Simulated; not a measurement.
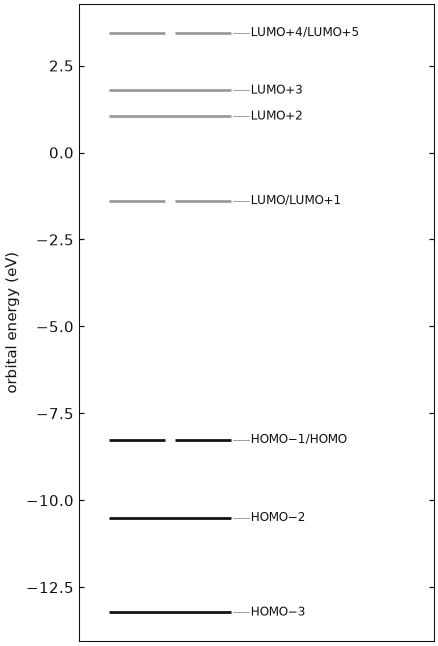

Kohn-Sham orbital energies near the frontier, B3LYP/def2-TZVPP with the program, at a PBE0-D4/def2-TZVP geometry (a minimum by its frequencies), isolated molecule; empty levels in grey, levels within 0.03 eV side by side.

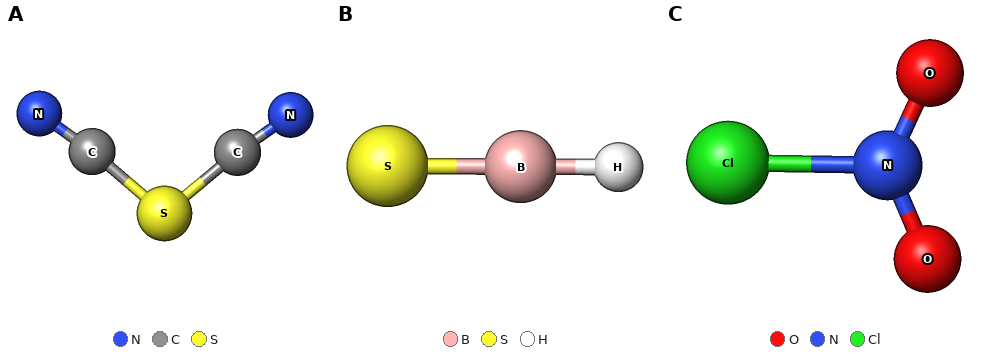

### Which molecule has this level scheme? Choose among the lettered structures.

Structure B, BHS, SMILES B=S. HOMO −8.26 eV, LUMO −1.39 eV, separation 6.87 eV.

Known limits of this run: empty levels above zero depend strongly on the basis.

Run times: 6 timed runs behind this (inputs of 3 to 5 atoms) took 0.66 to 48 s of wall time each (median 4.5 s), on 2 threads of AMD EPYC 7R13. The hosts were shared with other jobs. The program was a development build.
